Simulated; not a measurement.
# Li5Sc: what a guessed cell relaxes into, part 2 of 2

The task: take a trial cell of Li5Sc to zero force and stress.

DFT PBE, scalar-relativistic, plane waves, PAW. The steps go on from the part before.

### Step 4. Spin check on a coarse mesh

Contents of input.yaml:

```yaml
crystal:
  lattice:
    - [5.2757885687, 0.0, 0.0]
    - [-2.6378942843, 4.5689669255, 0.0]
    - [0.0, 0.0, 6.5214984407]
  atoms:
    - { symbol: Li, position: [0.8390324987, 0.1609675013, 0.0] }
    - { symbol: Li, position: [0.8390324987, 0.6780649973, 0.0] }
    - { symbol: Li, position: [0.3219350027, 0.1609675013, 0.0] }
    - { symbol: Li, position: [0.6666666667, 0.3333333333, 0.6823896657] }
    - { symbol: Li, position: [0.6666666667, 0.3333333333, 0.3176103343] }
    - { symbol: Sc, position: [0.3333333333, 0.6666666667, 0.5], spin: 1.0 }
basis:
  ecutwfc: 420
kpoints:
  mp_grid: { grid: [6, 6, 4] }
hamiltonian:
  xc: pbe
scf:
  occupations: { method: gaussian, width: 0.1 }
  lower_state_search: "off"
output:
  forces: true
  stress: true
  eigenvalues: true
  populations: true
magnetization:
  spin_polarized: true
```

The run is started by

```console
$ dft run input.yaml --threads 1 --pin off --max-ram 2560MiB --backend cpu --events-out ev --progress --plain --runs-dir out
```

Log, shortened:

```text
[...]
SCF converged after 23 iterations
Magnetization: 0.0000 μB (13.0000 up, 13.0000 down)
Absolute magnetization: 0.0001 μB (∫|ρ↑−ρ↓|, with the PAW one-centre terms)
Spin contamination: 0.0000 ħ² per cell (⟨S²⟩ above its minimum at these occupations)
[...]
--- Löwdin populations: 6 sites ---
  site symbol       q [e]    m [muB]
     0     Li      2.9362     0.0000
     1     Li      2.9362     0.0000
     2     Li      2.9362     0.0000
     3     Li      2.9393     0.0000
     4     Li      2.9393     0.0000
     5     Sc     10.6934     0.0000
  spilling = 0.023820 (of n_electrons = 26.000000)
```

Wall time 31 s (1 thread of Intel Xeon at 2.70GHz, shared host); peak memory 0.45 GiB.

By site:

```tsv
atom	Löwdin electrons
Li1	2.94
Li2	2.94
Li3	2.94
Li4	2.94
Li5	2.94
Sc6	10.69
```

The Löwdin counts miss 0.62 of the 26 electrons, which the atomic orbitals do not span, so they are no charges.

The same cell is solved with trial moments on Sc. The largest site moment that stays is 0.00 μB and the cell's total 0.00 μB. The workflow keeps spin only above 0.25 μB on a site, so the next run goes without spin.

### Step 5. Relaxation on the finer mesh

The end of the coarse run is made exact in the group found at a tolerance of 0.06 Å and reduced to its primitive cell.

input.yaml: that of step 4 with these lines changed.

```diff
@@ -11,3 +11,3 @@
     - { symbol: Li, position: [0.6666666667, 0.3333333333, 0.3176103343] }
-    - { symbol: Sc, position: [0.3333333333, 0.6666666667, 0.5], spin: 1.0 }
+    - { symbol: Sc, position: [0.3333333333, 0.6666666667, 0.5] }
 basis:
@@ -15,3 +15,3 @@
 kpoints:
-  mp_grid: { grid: [6, 6, 4] }
+  mp_grid: { grid: [12, 12, 6] }
 hamiltonian:
@@ -20,3 +20,2 @@
   occupations: { method: gaussian, width: 0.1 }
-  lower_state_search: "off"
 output:
@@ -25,4 +24,6 @@
   eigenvalues: true
-  populations: true
-magnetization:
-  spin_polarized: true
+relax:
+  adjacent_minimum: "off"
+  f_tol: 0.01
+  max_steps: 80
+  cell: { stress_tol: 0.05 }
```

The run is started by

```console
$ dft run input.yaml --threads 1 --pin off --max-ram 2560MiB --backend cpu --events-out ev --progress --plain --runs-dir out
```

Log:

```text
Warning: RAYON_NUM_THREADS=1 ignored (pool sized by the plan → 1); use --threads N
[... 9 set-up lines as earlier in the session ...]
Crystal: 6 atoms, lattice volume = 157.200 Å³
Basis set: ecut = 420 eV, 3051 PW (Γ), exchange–correlation on 72×72×90 points (8 copies of the dense FFT grid, shifted against one another)
Bands: 19, of which v1, the nominal top of the filled ones, is band 13 counted from 1 (12 counted from 0)
[... 1 set-up line as earlier in the session ...]
Space group: P-6m2 (ITA 187), of the structure as read, at distance tolerance 5.4e-5 Å
k-points: 76 of 864 (time reversal used)
[... 8 set-up lines as earlier in the session ...]
SCF iter   1: F=—  HF=-3155.524754 eV  |F-HF|=—  |Δ(HF+E_count)|=         —  Δρ=7.01e-3  dr2=2.18e-1  ethr=1.77e-3  ⟨swp⟩=4.8  Hψ=6505  notcnv=0
preconditioner: auto → Kerker (q_TF=auto, 2.021 Å⁻¹)  [metal: Δε(μ)=0.002 eV  Ē_g=1.855 eV  σ=0.100 eV  W_gap=0.01  n_scr=22 (ndim 8)  ℏωp=8.4 eV  f_vac=0.000  D(μ)=6.49/eV (n_scr^D=52)]
SCF iter   2: F=—  HF=-3155.509821 eV  |F-HF|=—  |Δ(HF+E_count)|=   1.49e-2  Δρ=2.89e-3  dr2=3.83e-2  ethr=8.37e-4  ⟨swp⟩=2.0  Hψ=2224  notcnv=0  defer=1
SCF iter   3: F=—  HF=-3155.506469 eV  |F-HF|=—  |Δ(HF+E_count)|=   3.35e-3  Δρ=5.58e-4  dr2=1.39e-3  ethr=1.47e-4  ⟨swp⟩=1.6  Hψ=1486  notcnv=0  defer=1
SCF iter   4: F=—  HF=-3155.506383 eV  |F-HF|=—  |Δ(HF+E_count)|=   8.59e-5  Δρ=1.99e-4  dr2=2.61e-4  ethr=5.35e-6  ⟨swp⟩=2.0  Hψ=1710  notcnv=0  defer=1
SCF iter   5: F=—  HF=-3155.506362 eV  |F-HF|=—  |Δ(HF+E_count)|=   2.09e-5  Δρ=5.67e-5  dr2=1.46e-5  ethr=1.00e-6  ⟨swp⟩=1.2  Hψ=1454  notcnv=0  defer=1
SCF iter   6: F=—  HF=-3155.506370 eV  |F-HF|=—  |Δ(HF+E_count)|=   7.84e-6  Δρ=2.79e-5  dr2=3.13e-6  ethr=5.60e-8  ⟨swp⟩=2.0  Hψ=1672  notcnv=0  defer=7
SCF iter   7: F=—  HF=-3155.506370 eV  |F-HF|=—  |Δ(HF+E_count)|=   8.80e-8  Δρ=5.72e-6  dr2=1.59e-7  ethr=1.20e-8  ⟨swp⟩=1.6  Hψ=1485  notcnv=0  defer=7
SCF iter   8: F=-3155.506370 eV  HF=-3155.506370 eV  |F-HF|=4.55e-13  |Δ(HF+E_count)|=   5.77e-9  Δρ=1.21e-6  dr2=5.47e-9  ethr=3.85e-10  ⟨swp⟩=4.4  Hψ=3994  notcnv=0
SCF 1 converged in 8 iterations: F = -3155.506370 eV  dr2 = 5.47e-9
relax step   1: F+E_penalty+E_count = -3155.50637019 eV  Δ(F+E_penalty+E_count) = +0.000e0 eV  max|allowed force component| = 2.569e-2 eV/Å  Δτ_max = 0.0000 Å  P = -0.056 GPa  Ω = 157.200 Å³  (8 SCF iters, dr2 threshold 1.00e-7 eV, accepted)
Crystal: 6 atoms, lattice volume = 156.715 Å³
[... 2 set-up lines as earlier in the session ...]
iter 1 solved again at ethr=1.42e-6 eV; its pass at ethr=3.10e-3 eV (dr2=3.70e-4 eV) is discarded
SCF iter   1: F=—  HF=-3155.507826 eV  |F-HF|=—  |Δ(HF+E_count)|=         —  Δρ=2.81e-4  dr2=4.04e-4  ethr=1.42e-6  ⟨swp⟩=2.0  Hψ=7459  notcnv=0
preconditioner: auto → Kerker (q_TF=auto, 2.022 Å⁻¹)  [metal: Δε(μ)=0.001 eV  Ē_g=1.923 eV  σ=0.100 eV  W_gap=0.00  n_scr=22 (ndim 8)  ℏωp=8.4 eV  f_vac=0.000  D(μ)=6.15/eV (n_scr^D=52)]
SCF iter   2: F=—  HF=-3155.507759 eV  |F-HF|=—  |Δ(HF+E_count)|=   6.67e-5  Δρ=1.71e-4  dr2=1.49e-4  ethr=1.42e-6  ⟨swp⟩=1.0  Hψ=1444  notcnv=0
SCF iter   3: F=—  HF=-3155.507724 eV  |F-HF|=—  |Δ(HF+E_count)|=   3.54e-5  Δρ=2.27e-5  dr2=2.40e-6  ethr=5.73e-7  ⟨swp⟩=1.9  Hψ=1648  notcnv=0
SCF iter   4: F=—  HF=-3155.507728 eV  |F-HF|=—  |Δ(HF+E_count)|=   4.74e-6  Δρ=7.14e-6  dr2=1.65e-7  ethr=9.21e-9  ⟨swp⟩=2.0  Hψ=1752  notcnv=0
iter 5 did not close the SCF: its close was put off for the readings that it lacked (scf_convergence_deferred on its scf_iter line)
SCF iter   5: F=-3155.507728 eV  HF=-3155.507728 eV  |F-HF|=3.52e-9  |Δ(HF+E_count)|=   1.20e-8  Δρ=2.07e-6  dr2=1.70e-8  ethr=6.36e-10  ⟨swp⟩=1.8  Hψ=1538  notcnv=0
SCF iter   6: F=-3155.507728 eV  HF=-3155.507728 eV  |F-HF|=1.00e-9  |Δ(HF+E_count)|=  9.63e-10  Δρ=6.87e-7  dr2=2.27e-9  ethr=6.55e-11  ⟨swp⟩=2.0  Hψ=4217  notcnv=0
SCF 2 converged in 6 iterations: F = -3155.507728 eV  dr2 = 2.27e-9
relax step   2: F+E_penalty+E_count = -3155.50772844 eV  Δ(F+E_penalty+E_count) = -1.358e-3 eV  max|allowed force component| = 2.677e-2 eV/Å  Δτ_max = 0.0055 Å  P = -0.036 GPa  Ω = 156.715 Å³  energy of the carried Pulay correction = +1.578e-5 eV  (6 SCF iters, dr2 threshold 6.74e-8 eV, accepted)
Crystal: 6 atoms, lattice volume = 155.796 Å³
Basis set: ecut = 420 eV, 3029 PW (Γ), exchange–correlation on 72×72×90 points (8 copies of the dense FFT grid, shifted against one another)
iter 1 solved again at ethr=4.58e-6 eV; its pass at ethr=3.10e-3 eV (dr2=1.19e-3 eV) is discarded
SCF iter   1: F=—  HF=-3155.509229 eV  |F-HF|=—  |Δ(HF+E_count)|=         —  Δρ=4.73e-4  dr2=1.00e-3  ethr=4.58e-6  ⟨swp⟩=2.0  Hψ=7690  notcnv=0
preconditioner: auto → Kerker (q_TF=auto, 2.024 Å⁻¹)  [metal: Δε(μ)=0.010 eV  Ē_g=1.937 eV  σ=0.100 eV  W_gap=0.05  n_scr=22 (ndim 8)  ℏωp=8.4 eV  f_vac=0.000  D(μ)=5.78/eV (n_scr^D=52)]
SCF iter   2: F=—  HF=-3155.509145 eV  |F-HF|=—  |Δ(HF+E_count)|=   8.44e-5  Δρ=2.18e-4  dr2=2.17e-4  ethr=3.85e-6  ⟨swp⟩=1.2  Hψ=1462  notcnv=0
SCF iter   3: F=—  HF=-3155.509121 eV  |F-HF|=—  |Δ(HF+E_count)|=   2.44e-5  Δρ=4.27e-5  dr2=7.48e-6  ethr=8.33e-7  ⟨swp⟩=1.8  Hψ=1538  notcnv=0
SCF iter   4: F=—  HF=-3155.509114 eV  |F-HF|=—  |Δ(HF+E_count)|=   6.50e-6  Δρ=1.05e-5  dr2=3.22e-7  ethr=2.88e-8  ⟨swp⟩=2.0  Hψ=1725  notcnv=0
iter 5 did not close the SCF: its close was put off for the readings that it lacked (scf_convergence_deferred on its scf_iter line)
SCF iter   5: F=-3155.509114 eV  HF=-3155.509114 eV  |F-HF|=8.78e-9  |Δ(HF+E_count)|=   2.63e-8  Δρ=3.01e-6  dr2=3.22e-8  ethr=1.24e-9  ⟨swp⟩=2.1  Hψ=1686  notcnv=0
SCF iter   6: F=-3155.509114 eV  HF=-3155.509114 eV  |F-HF|=6.17e-10  |Δ(HF+E_count)|=   2.71e-9  Δρ=1.00e-6  dr2=2.88e-9  ethr=1.24e-10  ⟨swp⟩=1.5  Hψ=4214  notcnv=0
SCF 3 converged in 6 iterations: F = -3155.509114 eV  dr2 = 2.88e-9
relax step   3: F+E_penalty+E_count = -3155.50911410 eV  Δ(F+E_penalty+E_count) = -1.386e-3 eV  max|allowed force component| = 2.092e-2 eV/Å  Δτ_max = 0.0037 Å  P = +0.041 GPa  Ω = 155.796 Å³  energy of the carried Pulay correction = +4.588e-5 eV  (6 SCF iters, dr2 threshold 4.48e-8 eV, accepted)
Crystal: 6 atoms, lattice volume = 156.593 Å³
Basis set: ecut = 420 eV, 3065 PW (Γ), exchange–correlation on 72×72×90 points (8 copies of the dense FFT grid, shifted against one another)
iter 1 solved again at ethr=9.96e-7 eV; its pass at ethr=3.10e-3 eV (dr2=2.59e-4 eV) is discarded
SCF iter   1: F=—  HF=-3155.509503 eV  |F-HF|=—  |Δ(HF+E_count)|=         —  Δρ=2.68e-4  dr2=3.07e-4  ethr=9.96e-7  ⟨swp⟩=2.0  Hψ=7466  notcnv=0
preconditioner: auto → Kerker (q_TF=auto, 2.023 Å⁻¹)  [metal: Δε(μ)=0.015 eV  Ē_g=1.921 eV  σ=0.100 eV  W_gap=0.09  n_scr=22 (ndim 8)  ℏωp=8.4 eV  f_vac=0.000  D(μ)=5.69/eV (n_scr^D=40)]
SCF iter   2: F=—  HF=-3155.509479 eV  |F-HF|=—  |Δ(HF+E_count)|=   2.36e-5  Δρ=1.22e-4  dr2=6.51e-5  ethr=9.96e-7  ⟨swp⟩=1.4  Hψ=1474  notcnv=0
SCF iter   3: F=—  HF=-3155.509463 eV  |F-HF|=—  |Δ(HF+E_count)|=   1.67e-5  Δρ=2.73e-5  dr2=2.44e-6  ethr=2.50e-7  ⟨swp⟩=1.7  Hψ=1513  notcnv=0
SCF iter   4: F=—  HF=-3155.509466 eV  |F-HF|=—  |Δ(HF+E_count)|=   3.07e-6  Δρ=6.27e-6  dr2=1.01e-7  ethr=9.39e-9  ⟨swp⟩=1.9  Hψ=1562  notcnv=0
iter 5 did not close the SCF: its close was put off for the readings that it lacked (scf_convergence_deferred on its scf_iter line)
SCF iter   5: F=-3155.509466 eV  HF=-3155.509466 eV  |F-HF|=7.20e-10  |Δ(HF+E_count)|=   2.96e-9  Δρ=1.31e-6  dr2=4.37e-9  ethr=3.87e-10  ⟨swp⟩=2.0  Hψ=1742  notcnv=0
SCF iter   6: F=-3155.509466 eV  HF=-3155.509466 eV  |F-HF|=1.75e-10  |Δ(HF+E_count)|=  1.41e-10  Δρ=3.73e-7  dr2=4.50e-10  ethr=1.68e-11  ⟨swp⟩=1.2  Hψ=4227  notcnv=0
SCF 4 converged in 6 iterations: F = -3155.509466 eV  dr2 = 4.50e-10
relax step   4: F+E_penalty+E_count = -3155.50946568 eV  Δ(F+E_penalty+E_count) = -3.516e-4 eV  max|allowed force component| = 1.132e-2 eV/Å  Δτ_max = 0.0042 Å  P = -0.014 GPa  Ω = 156.593 Å³  energy of the carried Pulay correction = +1.974e-5 eV  (6 SCF iters, dr2 threshold 2.74e-8 eV, accepted)
Crystal: 6 atoms, lattice volume = 156.535 Å³
iter 1 solved again at ethr=4.98e-7 eV; its pass at ethr=3.10e-3 eV (dr2=1.29e-4 eV) is discarded
SCF iter   1: F=—  HF=-3155.509593 eV  |F-HF|=—  |Δ(HF+E_count)|=         —  Δρ=1.35e-4  dr2=1.44e-4  ethr=4.98e-7  ⟨swp⟩=2.0  Hψ=7401  notcnv=0
preconditioner: auto → Kerker (q_TF=auto, 2.023 Å⁻¹)  [metal: Δε(μ)=0.017 eV  Ē_g=1.925 eV  σ=0.100 eV  W_gap=0.10  n_scr=22 (ndim 8)  ℏωp=8.4 eV  f_vac=0.000  D(μ)=5.59/eV (n_scr^D=40)]
SCF iter   2: F=—  HF=-3155.509580 eV  |F-HF|=—  |Δ(HF+E_count)|=   1.37e-5  Δρ=7.32e-5  dr2=4.34e-5  ethr=4.98e-7  ⟨swp⟩=1.0  Hψ=1445  notcnv=0
SCF iter   3: F=—  HF=-3155.509555 eV  |F-HF|=—  |Δ(HF+E_count)|=   2.48e-5  Δρ=1.27e-5  dr2=1.08e-6  ethr=1.67e-7  ⟨swp⟩=1.8  Hψ=1600  notcnv=0
SCF iter   4: F=—  HF=-3155.509556 eV  |F-HF|=—  |Δ(HF+E_count)|=   8.85e-7  Δρ=4.22e-6  dr2=5.25e-8  ethr=4.16e-9  ⟨swp⟩=1.9  Hψ=1654  notcnv=0
iter 5 did not close the SCF: its close was put off for the readings that it lacked (scf_convergence_deferred on its scf_iter line)
SCF iter   5: F=-3155.509556 eV  HF=-3155.509556 eV  |F-HF|=2.06e-9  |Δ(HF+E_count)|=   2.57e-9  Δρ=1.21e-6  dr2=4.94e-9  ethr=2.02e-10  ⟨swp⟩=2.0  Hψ=1661  notcnv=0
SCF iter   6: F=-3155.509556 eV  HF=-3155.509556 eV  |F-HF|=2.01e-10  |Δ(HF+E_count)|=  9.04e-10  Δρ=2.58e-7  dr2=3.93e-10  ethr=1.90e-11  ⟨swp⟩=1.9  Hψ=4248  notcnv=0
SCF 5 converged in 6 iterations: F = -3155.509556 eV  dr2 = 3.93e-10
relax step   5: F+E_penalty+E_count = -3155.50955581 eV  Δ(F+E_penalty+E_count) = -9.013e-5 eV  max|allowed force component| = 2.926e-3 eV/Å  Δτ_max = 0.0031 Å  P = -0.000 GPa  Ω = 156.535 Å³  energy of the carried Pulay correction = +2.166e-5 eV  (6 SCF iters, dr2 threshold 8.00e-9 eV, accepted)
Initial wavefunctions: pseudopotential atomic-orbital guess (no wavefunctions were taken with the density)
iter 1 solved again at ethr=8.23e-7 eV; its pass at ethr=3.10e-3 eV (dr2=2.14e-4 eV) is discarded
SCF iter   1: F=—  HF=-3155.509533 eV  |F-HF|=—  |Δ(HF+E_count)|=         —  Δρ=3.76e-5  dr2=6.81e-8  ethr=8.23e-7  ⟨swp⟩=3.2  Hψ=9834  notcnv=0
eigensolver tolerance schedule: the retry pair's looser diagonalisation over-reported the residual by 3142.06 of it (diagonalisation noise at 5.03 of the residual, at the tolerance the schedule requests for it); recorded, not acted on — ethr = c·dr2/N_el stays at c = 1.0e-1
preconditioner: auto → Kerker (q_TF=auto, 2.023 Å⁻¹)  [metal: Δε(μ)=0.018 eV  Ē_g=1.925 eV  σ=0.100 eV  W_gap=0.10  n_scr=22 (ndim 8)  ℏωp=8.4 eV  f_vac=0.000  D(μ)=5.59/eV (n_scr^D=40)]
SCF iter   2: F=—  HF=-3155.509532 eV  |F-HF|=—  |Δ(HF+E_count)|=   1.69e-6  Δρ=1.89e-5  dr2=1.82e-8  ethr=2.62e-10  ⟨swp⟩=2.1  Hψ=2434  notcnv=0
SCF iter   3: F=—  HF=-3155.509537 eV  |F-HF|=—  |Δ(HF+E_count)|=   5.17e-6  Δρ=1.83e-6  dr2=1.51e-9  ethr=6.98e-11  ⟨swp⟩=2.8  Hψ=2417  notcnv=0
SCF iter   4: F=—  HF=-3155.509537 eV  |F-HF|=—  |Δ(HF+E_count)|=   3.95e-8  Δρ=3.47e-7  dr2=2.50e-10  ethr=5.82e-12  ⟨swp⟩=1.4  Hψ=1520  notcnv=0
iter 5 did not close the SCF: its close was put off for the readings that it lacked (scf_convergence_deferred on its scf_iter line)
SCF iter   5: F=-3155.509537 eV  HF=-3155.509537 eV  |F-HF|=1.09e-11  |Δ(HF+E_count)|=  3.88e-10  Δρ=7.96e-8  dr2=2.56e-11  ethr=1.00e-12  ⟨swp⟩=1.6  Hψ=1506  notcnv=0
SCF iter   6: F=-3155.509537 eV  HF=-3155.509537 eV  |F-HF|=0.00e0  |Δ(HF+E_count)|=  4.55e-12  Δρ=1.85e-8  dr2=9.68e-13  ethr=1.00e-12  ⟨swp⟩=2.2  Hψ=4224  notcnv=0
SCF 6 converged in 6 iterations: F = -3155.509537 eV  dr2 = 9.68e-13
relax step   6: F+E_penalty+E_count = -3155.50953676 eV  Δ(F+E_penalty+E_count) = +1.906e-5 eV  max|allowed force component| = 2.923e-3 eV/Å  Δτ_max = 0.0000 Å  P = -0.000 GPa  Ω = 156.535 Å³  stress off target by 4.32e-3 GPa  SCF on the basis re-selected at this cell (its energy is not comparable with the rows above)  (6 SCF iters)
basis re-selected at this cell: Δ(F+E_penalty+E_count) = +1.906e-5 eV, ΔP = -0.000 GPa vs the last step (what re-selecting the basis moved, of the pressure what is left beyond the Pulay correction that the steps carried, after the strain that the cell walked since its last selection, with what the two solves' SCF thresholds leave and, on support functions, any second-order correction that the steps lacked; it is no measure of the basis error at this ecutwfc). This SCF's stress stands 4.32e-3 GPa from its target on what of the cell is left free (relax.cell.stress_tol is 5.00e-2 GPa) and its largest allowed force component is 2.92e-3 eV/Å (relax.f_tol is 1.00e-2 eV/Å): within both
SCF converged after 6 iterations
Free energy (F): -3155.509537 eV
Harris-Foulkes:  -3155.509537 eV  (|F-HF|=0.00e0)
Internal energy: -3155.481607 eV  (E = F + TS)
E sigma→0 (E₀):  -3155.495572 eV
Entropy (-TS):   -0.027929 eV (-4.655 meV/atom)
Fermi energy:    1.545400 eV
--- Per-component energies (eV) ---
  E_band       = -714.766473
  E_kinetic    = 362.443057
  E_local      = -1929.367106  (includes V_loc(G=0)·N_el)
  E_nonlocal   = -81.596173
  E_hartree    = 650.923757
  E_xc         = -151.073513
  E_vxc        = -189.124638  (∫ρ·V_xc dr)
  E_paw        = -1060.589888  (= ΣΔE_a)
  E_vpaw       = -178.969234  (= ΣTr[D̂ρ^β])
  E_aug_tail   = 0.000088  (compensation charges beyond the density's cutoff)
  E_ewald      = -946.221830
  E_smearing   = -0.027929  (= −TS)
  E_closure    = -0.000000  (closes the sum)
  Σ components = -3155.509537   (vs F -3155.509537, Δ=0.00e0)
--- Forces (eV/Å), atoms counted from 1 ---
  atom   1  Li     0.00197526    -0.00114042     0.00000000
  atom   2  Li     0.00000000     0.00228083    -0.00000000
  atom   3  Li    -0.00197526    -0.00114042     0.00000000
  atom   4  Li    -0.00000000     0.00000000     0.00292343
  atom   5  Li    -0.00000000     0.00000000    -0.00292343
  atom   6  Sc     0.00000000     0.00000000     0.00000000
  max |Σ_I F_I| component: 2.23e-17 eV/Å
--- Stress (GPa, compression-positive) ---
        0.002026       0.000000       0.000000
        0.000000       0.002026       0.000000
       -0.000000       0.000000      -0.004318
  P = ⅓ Tr σ = -0.0001 GPa (-0.001 kbar)
--- Band table (eV; the first three rows and the last of 76) ---
  k-point 0: bands = ["-49.4678", "-45.3033", "-45.2510", "-45.2510", "-44.7888", "-44.7552", "-28.0888", "-28.0271", "-28.0271", "-1.8708", "0.6174", "0.8133", "1.7237", "1.7237", "2.2331", "2.2331", "2.2637", "2.8835", "3.7181"]
  k-point 1: bands = ["-49.4678", "-45.3033", "-45.2510", "-45.2510", "-44.7889", "-44.7551", "-28.0888", "-28.0271", "-28.0271", "-1.7925", "0.0122", "1.3452", "1.7269", "1.7269", "2.1901", "2.1901", "2.2686", "3.0608", "3.8627"]
  k-point 2: bands = ["-49.4678", "-45.3033", "-45.2510", "-45.2510", "-44.7893", "-44.7548", "-28.0888", "-28.0271", "-28.0271", "-1.5631", "-0.6164", "1.7059", "1.7346", "1.7346", "2.1137", "2.1137", "2.2772", "3.5814", "4.2317"]
  k-point 75: bands = ["-49.4678", "-45.2848", "-45.2696", "-45.2511", "-44.7895", "-44.7546", "-28.0887", "-28.0277", "-28.0277", "0.2767", "0.7053", "0.7125", "0.7273", "0.8765", "1.1297", "2.3125", "2.3852", "2.4717", "2.6300"]
--- Relaxed structure (5 steps of the walk, 5 accepted, 1 SCFs on fresh bases) ---
  F+E_penalty+E_count = -3155.50953676 eV   max|allowed force component| = 2.923e-3 eV/Å   (the final SCF, on the basis selected at the relaxed cell)
  cell:  # Å, volume = 156.5345 Å³
    - [5.218773752071764, -2.8555501826770302e-11, -3.765363715975798e-34]
    - [-2.6093868760111523, 4.519590645911856, -4.6391194071477445e-34]
    - [-4.654434741439317e-34, -9.308869482878635e-34, 6.636552266877059]
  atoms:
    - { symbol: Li, position: [0.8387128227756642, 0.16128717722433586, -1.1083364580948761e-20] }
    - { symbol: Li, position: [0.8387128227756644, 0.6774256455513284, -1.1083364580948761e-20] }
    - { symbol: Li, position: [0.3225743544486717, 0.16128717722433583, -1.1083364580948761e-20] }
    - { symbol: Li, position: [0.6666666666666667, 0.33333333333333337, 0.6817497362574376] }
    - { symbol: Li, position: [0.6666666666666667, 0.33333333333333337, 0.31825026374256277] }
    - { symbol: Sc, position: [0.3333333333333335, 0.6666666666666667, 0.5000000000000001] }
```

It took 2 min on 1 thread of Intel Xeon at 2.70GHz, shared host; peak memory 0.54 GiB.

Relaxation path:

| step | E - E(step 1) (eV/cell) | largest force component (eV/Å) | pressure (GPa) | volume (Å³) |
| --- | --- | --- | --- | --- |
| 1 | 0.0000 | 0.0257 | -0.06 | 157.20 |
| 2 | -0.0014 | 0.0268 | -0.04 | 156.71 |
| 3 | -0.0027 | 0.0209 | 0.04 | 155.80 |
| 4 | -0.0031 | 0.0113 | -0.01 | 156.59 |
| 5 | -0.0032 | 0.0029 | 0.00 | 156.53 |
| 6 | -0.0032 | 0.0029 | 0.00 | 156.53 |

Step 1 is the start. Step 6 repeats the geometry before it on a plane-wave basis chosen anew for that cell, so its energy need not be comparable with the rows above.

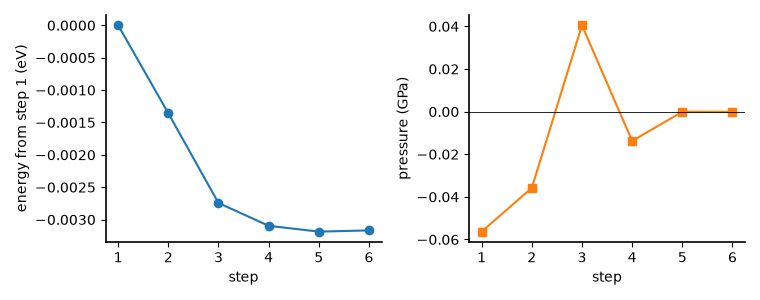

Energy and pressure along the relaxation.

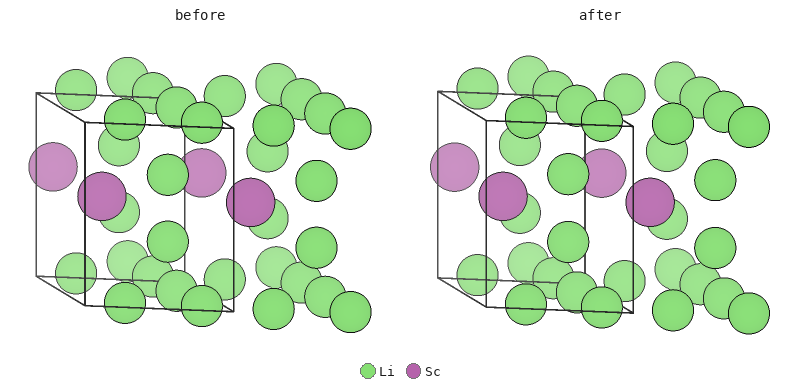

Before and after, at one scale.

|  | before | after | change |
| --- | --- | --- | --- |
| a (Å) | 5.276 | 5.219 | -1.1 % |
| b (Å) | 5.276 | 5.219 | -1.1 % |
| c (Å) | 6.521 | 6.637 | +1.8 % |
| volume (Å³/atom) | 26.20 | 26.09 | -0.4 % |
| shortest distance (Å) | 2.379 | 2.412 | +1.4 % |
| space group (0.01 Å) | P-6m2 | P-6m2 | same |

Forces and stress were held to the start's 12 operations: a distortion of lower symmetry was not tested.

### Step 6. Summary of results

This closing draws on all 2 parts. Changes of volume or cell count from the first structure of part 1.

| quantity | value |
| --- | --- |
| symmetry at the end (tolerance 0.05 Å) | space group P-6m2 (No. 187) |
| conventional cell | a = 5.219 Å, b = 5.219 Å, c = 6.637 Å, α = 90.00°, β = 90.00°, γ = 120.00° |
| volume | 26.09 Å³/atom |
| energy over the elements | +0.62 eV/atom |
| gap on the mesh | none (metal) |

What this shows: The space group P-6m2 (No. 187) is kept, and the volume per atom grows by 80.4 % from the first guess. With a positive formation energy it can't be a ground state. No finished test with a distortion of lower symmetry is shown, so the end may be a saddle point. Other magnetic orders were not searched.
